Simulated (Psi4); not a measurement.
## Geometry relaxation of P2 (part 1 of 3)

System: P2 (diphosphorus).
Method: MN15/cc-pVDZ, RKS (Psi4 1.11).

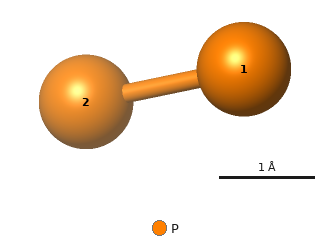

Fig. 1: The structure as given in the input (ball-and-stick view, seen at a tilt; atoms are numbered from 1 in the order of the input).

**Summary**

```tsv
quantity	value
outcome	converged
total energy	−680.411922 hartree
basis functions	36
HOMO	−8.61 eV
LUMO	−1.54 eV
dipole moment	0.00 D
hardware	1 thread of Intel Xeon (Granite Rapids), 16 GiB of memory available, shared host
wall time	12 s
peak memory	0.57 GiB
```

**Remarks**

These settings are looser than, or depart from, a standard set-up, so the numbers are not reference values for this system. The record of the run, not the program, notes: Coulomb fitting set used for exchange.

**Input file (calc.py)**
```python
import psi4

psi4.set_memory(1600000000)
psi4.set_num_threads(1)
psi4.set_output_file('psi4.out', False)

m = psi4.geometry("""
P      0.00000000     0.00000000     0.00000000
P      0.00000000     0.00000000     3.57800744
units au
symmetry c1
""")

options = {'basis': 'cc-pVDZ', 'reference': 'rks', 'puream': True, 'scf_type': 'df', 'dft_radial_points': 99, 'dft_spherical_points': 590, 'df_basis_scf': 'def2-universal-jfit', 'g_convergence': 'gau_tight', 'geom_maxiter': 50}
psi4.set_options(options)

E, wfn = psi4.optimize('MN15', molecule=m, return_wfn=True)
print(f'total energy {E:.8f} hartree = {E * 27.211386:.5f} eV')
m.save_xyz_file('final.xyz', False)
```

Launched with:
```bash
python calc.py
```

**The program's output**
```
Psi4 1.11 release

gradient() will perform analytic gradient computation.

   => Loading Basis Set <=

    Name: CC-PVDZ
    Role: ORBITAL
    Keyword: BASIS

         ---------------------------------------------------------
                                   SCF
                              RKS Reference
                        1 Threads,   1525 MiB Core
         ---------------------------------------------------------

  ==> Geometry <==

    Molecular point group: c1
    Full point group: D_inf_h

    Geometry (in Bohr), charge = 0, multiplicity = 1:

       Center              X                  Y                   Z               Mass
    ------------   -----------------  -----------------  -----------------  -----------------
         P            0.000000000000     0.000000000000    -1.789003720000    30.973761998420
         P            0.000000000000     0.000000000000     1.789003720000    30.973761998420

  Running in c1 symmetry.

  Rotational constants: A = ************  B =      0.30363  C =      0.30363 [cm^-1]
  Rotational constants: A = ************  B =   9102.66362  C =   9102.66362 [MHz]
  Nuclear repulsion =   62.884162141373302

  Charge       = 0
  Multiplicity = 1
  Electrons    = 30
  Nalpha       = 15
  Nbeta        = 15

  ==> Algorithm <==

  SCF Algorithm Type is DF.
  DIIS enabled.
  MOM disabled.
  Fractional occupation disabled.
  Guess Type is SAD.
  Energy threshold   = 1.00e-08
  Density threshold  = 1.00e-08
  Integral threshold = 1.00e-12

  ==> Primary Basis <==

  Basis Set: CC-PVDZ
    Blend: CC-PVDZ
    Number of shells: 16
    Number of basis functions: 36
    Number of Cartesian functions: 38
    Spherical Harmonics?: true
    Max angular momentum: 2

  ==> DFT Potential <==

   => LibXC <=

    Version 7.1.2

   => Composite Functional: MN15 <=

   MN15 Hybrid Meta-GGA Exchange-Correlation Functional

    Deriv               =              1
    GGA                 =           TRUE
    Meta                =           TRUE

    Exchange Hybrid     =           TRUE
    MP2 Hybrid          =          FALSE

   => Exchange Functionals <=

    1.0000   XC_HYB_MGGA_X_MN15

   => Exact (HF) Exchange <=

    0.4400               HF

   => Correlation Functionals <=

    1.0000   XC_MGGA_C_MN15

   => LibXC Density Thresholds  <==

    XC_MGGA_C_MN15:  1.00E-15
    XC_HYB_MGGA_X_MN15:  1.00E-15

   => Molecular Quadrature <=

    Radial Scheme          =       TREUTLER
    Pruning Scheme         =           NONE
    Nuclear Scheme         =       TREUTLER

    Blocking Scheme        =         OCTREE
    BS radius alpha        =              1
    Pruning alpha          =              1
    Radial Points          =             99
    Spherical Points       =            590
    Total Points           =         105512
    Total Blocks           =            866
    Max Points             =            255
    Max Functions          =             36
    Weights Tolerance      =       1.00E-15

   => Loading Basis Set <=

    Name: DEF2-UNIVERSAL-JFIT
    Role: JKFIT
    Keyword: DF_BASIS_SCF

  ==> Integral Setup <==

  DFHelper Memory: AOs need 0.001 GiB; user supplied 0.849 GiB.
  SCF_SUBTYPE=INCORE selected. In-core MEM_DF algorithm will be used.
  Using in-core AOs.

  ==> MemDFJK: Density-Fitted J/K Matrices <==

    J tasked:                   Yes
    K tasked:                   Yes
    wK tasked:                   No
    Memory [MiB]:               869
    Algorithm:                 Core
    Schwarz Cutoff:           1E-12
    Mask sparsity (%):       0.0000
    Fitting Condition:        1E-10

   => Auxiliary Basis Set <=

  Basis Set: DEF2-UNIVERSAL-JFIT
    Blend: DEF2-UNIVERSAL-JFIT
    Number of shells: 34
    Number of basis functions: 102
    Number of Cartesian functions: 126
    Spherical Harmonics?: true
    Max angular momentum: 4

  Cached 100.0% of DFT collocation blocks in 0.269 [GiB].

  Minimum eigenvalue in the overlap matrix is 1.1463302979E-02.
  Reciprocal condition number of the overlap matrix is 3.7940015856E-03.
    Using symmetric orthogonalization.

  ==> Pre-Iterations <==

  SCF Guess: Superposition of Atomic Densities via on-the-fly atomic UHF (no occupation information).

   -------------------------
    Irrep   Nso     Nmo
   -------------------------
     A         36      36
   -------------------------
    Total      36      36
   -------------------------

  ==> Iterations <==

                           Total Energy        Delta E     RMS |[F,P]|

   @DF-RKS iter SAD:  -680.05160852059726   -6.80052e+02   0.00000e+00
   @DF-RKS iter   1:  -680.38540352562245   -3.33795e-01   4.97768e-03 DIIS/ADIIS
   @DF-RKS iter   2:  -680.40008359210503   -1.46801e-02   3.09190e-03 DIIS/ADIIS
   @DF-RKS iter   3:  -680.40918063435788   -9.09704e-03   1.85921e-04 DIIS/ADIIS
   @DF-RKS iter   4:  -680.40921480101508   -3.41667e-05   2.16067e-05 DIIS
   @DF-RKS iter   5:  -680.40921540997613   -6.08961e-07   1.06920e-06 DIIS
   @DF-RKS iter   6:  -680.40921541244109   -2.46496e-09   9.52582e-08 DIIS
   @DF-RKS iter   7:  -680.40921541245871   -1.76215e-11   7.30422e-09 DIIS
  Energy and wave function converged.

  ==> Post-Iterations <==

   Electrons on quadrature grid:
      Ntotal   =   29.9999997446 ; deviation = -2.554e-07

    Orbital Energies [Eh]
    ---------------------

    Doubly Occupied:

       1A    -76.131365     2A    -76.131315     3A     -6.244384
       4A     -6.244238     5A     -4.562166     6A     -4.559991
       7A     -4.553972     8A     -4.553972     9A     -4.553812
      10A     -4.553812    11A     -0.713060    12A     -0.483771
      13A     -0.324217    14A     -0.310452    15A     -0.310452

    Virtual:

      16A     -0.063449    17A     -0.063449    18A      0.117913
      19A      0.261046    20A      0.346248    21A      0.346248
      22A      0.388017    23A      0.425460    24A      0.429379
      25A      0.429383    26A      0.463120    27A      0.463120
      28A      0.490759    29A      0.490759    30A      0.566888
      31A      0.566892    32A      0.638006    33A      0.770237
      34A      0.804003    35A      0.804003    36A      1.166465

    Final Occupation by Irrep:
              A
    DOCC [    15 ]
    NA   [    15 ]
    NB   [    15 ]

  @DF-RKS Final Energy:  -680.40921541245871

   => Energetics <=

    Nuclear Repulsion Energy =             62.8841621413733023
    One-Electron Energy =               -1068.0917518298390405
    Two-Electron Energy =                 351.0163308843138452
    DFT Exchange-Correlation Energy =     -26.2179566083067250
    Empirical Dispersion Energy =           0.0000000000000000
    VV10 Nonlocal Energy =                  0.0000000000000000
    Total Energy =                       -680.4092154124585932

Computation Completed

Properties will be evaluated at   0.000000,   0.000000,   0.000000 [a0]

Properties computed using the SCF density matrix

 Multipole Moments:

 ------------------------------------------------------------------------------------
     Multipole            Electronic (a.u.)      Nuclear  (a.u.)        Total (a.u.)
 ------------------------------------------------------------------------------------

 L = 1.  Multiply by 2.5417464519 to convert [e a0] to [Debye]
 Dipole X            :          0.0000000            0.0000000            0.0000000
 Dipole Y            :          0.0000000            0.0000000            0.0000000
 Dipole Z            :          0.0000000            0.0000000            0.0000000
 Magnitude           :                                                    0.0000000

 ------------------------------------------------------------------------------------

	total time  =          2 seconds =       0.03 minutes

         ------------------------------------------------------------
                                   SCF GRAD
         ------------------------------------------------------------

  ==> Geometry <==

    Molecular point group: c1
    Full point group: D_inf_h

    Geometry (in Bohr), charge = 0, multiplicity = 1:

       Center              X                  Y                   Z               Mass
    ------------   -----------------  -----------------  -----------------  -----------------
         P            0.000000000000     0.000000000000    -1.789003720000    30.973761998420
         P            0.000000000000     0.000000000000     1.789003720000    30.973761998420

  Nuclear repulsion =   62.884162141373302

  ==> Basis Set <==

  Basis Set: CC-PVDZ
    Blend: CC-PVDZ
    Number of shells: 16
    Number of basis functions: 36
    Number of Cartesian functions: 38
    Spherical Harmonics?: true
    Max angular momentum: 2

  ==> DFJKGrad: Density-Fitted SCF Gradients <==

    Gradient:                    1
    J tasked:                  Yes
    K tasked:                  Yes
    wK tasked:                  No
    Integrals threads:           1
    Memory [MiB]:             1144
    Schwarz Cutoff:          1E-12
    Fitting Condition:       1E-10

   => Auxiliary Basis Set <=

  Basis Set: DEF2-UNIVERSAL-JFIT
    Blend: DEF2-UNIVERSAL-JFIT
    Number of shells: 34
    Number of basis functions: 102
    Number of Cartesian functions: 126
    Spherical Harmonics?: true
    Max angular momentum: 4

   => Molecular Quadrature <=

    Radial Scheme          =       TREUTLER
    Pruning Scheme         =           NONE
    Nuclear Scheme         =       TREUTLER

    Blocking Scheme        =         OCTREE
    BS radius alpha        =              1
    Pruning alpha          =              1
    Radial Points          =             99
    Spherical Points       =            590
    Total Points           =         105512
    Total Blocks           =            866
    Max Points             =            255
    Max Functions          =             36
    Weights Tolerance      =       1.00E-15

  -Total Gradient:
     Atom            X                  Y                   Z
    ------   -----------------  -----------------  -----------------
       1       -0.000000000000     0.000000000000    -0.048976626936
       2       -0.000000000000    -0.000000000000     0.048976626935

	total time  =          0 seconds =       0.00 minutes

    			-----------------------------------------

    			 OPTKING 3.0: for geometry optimizations

    			        with contributions from

    			-----------------------------------------

	                            ===> Fragment 1 <==

	 Z (Atomic Numbers)          Masses                          Geom
	      15.000000            30.973762          0.00000000  0.00000000 -1.78900372
	      15.000000            30.973762          0.00000000  0.00000000  1.78900372

	 - Coordinate -           - BOHR/RAD -       - ANG/DEG -
	 R(1,2)           =         3.578007           1.893400

	        --- Internal Coordinate Step in ANG or DEG, aJ/ANG or AJ/DEG ---
	-------------------------------------------------------------------------------
	           Coordinate      Previous         Force          Change          New
	           ----------      --------        ------          ------        ------
	               R(1,2)       1.89340       -0.40350       -0.05098       1.84242
	-------------------------------------------------------------------------------

	                                 ==> Convergence Check <==

	Measures of convergence in internal coordinates in au.

	Criteria marked as inactive (o), active & met (*), and active & unmet ( ).

	----------------------------------------------------------------------------------------------~
	   Step    Total Energy     Delta E     Max Force     RMS Force      Max Disp      RMS Disp   ~
	----------------------------------------------------------------------------------------------~
	  Convergence Criteria              o    1.50e-05 *    1.00e-05 *    6.00e-05 *    4.00e-05 *~
	----------------------------------------------------------------------------------------------~
	     1    -680.40921541   -6.80e+02 o    4.90e-02      4.90e-02      9.63e-02      9.63e-02    ~
	----------------------------------------------------------------------------------------------

Next Geometry in Ang
	Fragment 1 (Ang)

	    P   0.0000000000   0.0000000000  -0.9212083386
	    P   0.0000000000   0.0000000000   0.9212083386

    Structure for next step:
    Molecular point group: c1
    Full point group: D_inf_h

    Geometry (in Bohr), charge = 0, multiplicity = 1:

    P            0.000000000000     0.000000000000    -1.740831464443
    P            0.000000000000     0.000000000000     1.740831464443

gradient() will perform analytic gradient computation.

  ==> Geometry <==

    Molecular point group: c1
    Full point group: D_inf_h

    Geometry (in Bohr), charge = 0, multiplicity = 1:

       Center              X                  Y                   Z               Mass
    ------------   -----------------  -----------------  -----------------  -----------------
         P            0.000000000000     0.000000000000    -1.740831464443    30.973761998420
         P            0.000000000000     0.000000000000     1.740831464443    30.973761998420

  Running in c1 symmetry.

  Rotational constants: A = ************  B =      0.32067  C =      0.32067 [cm^-1]
  Rotational constants: A = ************  B =   9613.41135  C =   9613.41135 [MHz]
  Nuclear repulsion =   64.624291493939907

  Charge       = 0
  Multiplicity = 1
  Electrons    = 30
  Nalpha       = 15
  Nbeta        = 15

  ==> Algorithm <==

  SCF Algorithm Type is DF.
  DIIS enabled.
  MOM disabled.
  Fractional occupation disabled.
  Guess Type is READ.
  Energy threshold   = 1.00e-08
  Density threshold  = 1.00e-08
  Integral threshold = 1.00e-12

   => Molecular Quadrature <=

    Radial Scheme          =       TREUTLER
    Pruning Scheme         =           NONE
    Nuclear Scheme         =       TREUTLER

    Blocking Scheme        =         OCTREE
    BS radius alpha        =              1
    Pruning alpha          =              1
    Radial Points          =             99
    Spherical Points       =            590
    Total Points           =         105504
    Total Blocks           =            872
    Max Points             =            254
    Max Functions          =             36
    Weights Tolerance      =       1.00E-15

   => Loading Basis Set <=

    Name: CC-PVDZ
    Role: ORBITAL
    Keyword: BASIS

  Reading orbitals from file scr/psi4.default.10007.180.npy, no projection.

   => Auxiliary Basis Set <=
```
